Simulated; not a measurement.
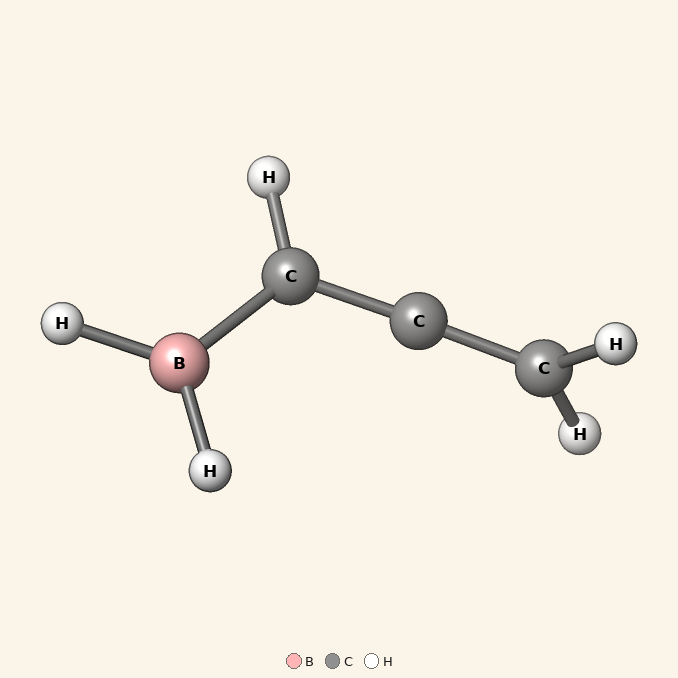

The computed structure is the end point of a PBE0-D4/def2-TZVP optimisation. No frequency run is at hand to confirm it as a minimum. Method: RKS PBE0-D4/def2-TZVPP.

Computed properties:

The species is C3H5B.
- HOMO energy (Kohn–Sham orbital): −7.87 eV
- LUMO energy (Kohn–Sham orbital): −1.93 eV
- HOMO–LUMO gap: 5.94 eV
- dispersion correction: −11.0 kJ/mol

The PBE0-D4/def2-TZVPP run behind this (9 atoms in its input) took 2.9 s of wall time on 2 threads of Intel Xeon Platinum 8259CL. The host was shared with other jobs. The program was a development build.
